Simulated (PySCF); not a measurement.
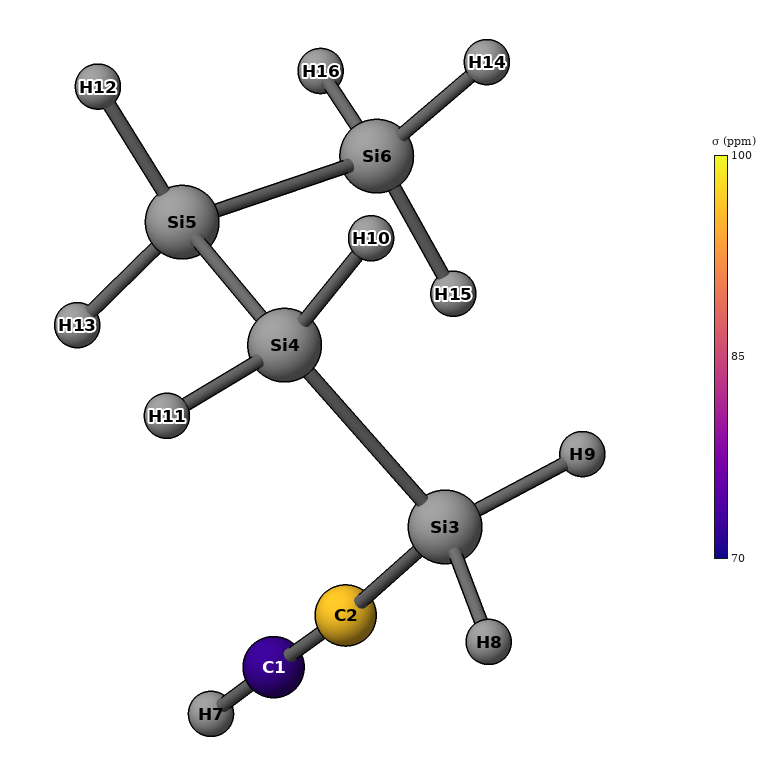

Atoms are coloured by their isotropic NMR shieldings (C only, the others grey). The computed structure is the end point of a PBE0-D3(BJ)/def2-SVP optimisation. No frequency run is at hand to confirm it as a minimum. Method: GIAO BLYP/pcSseg-1 NMR shielding, non-relativistic, gas phase (PySCF 2.14.0).

List the isotropic NMR shieldings of the C atoms.

| atom | σ (ppm) |
| --- | --- |
| C1 | 72.8 |
| C2 | 96.3 |

Time and hardware: the BLYP/pcSseg-1 NMR shielding run behind this (16 atoms in its input) took 31 s on one thread (processor not recorded).
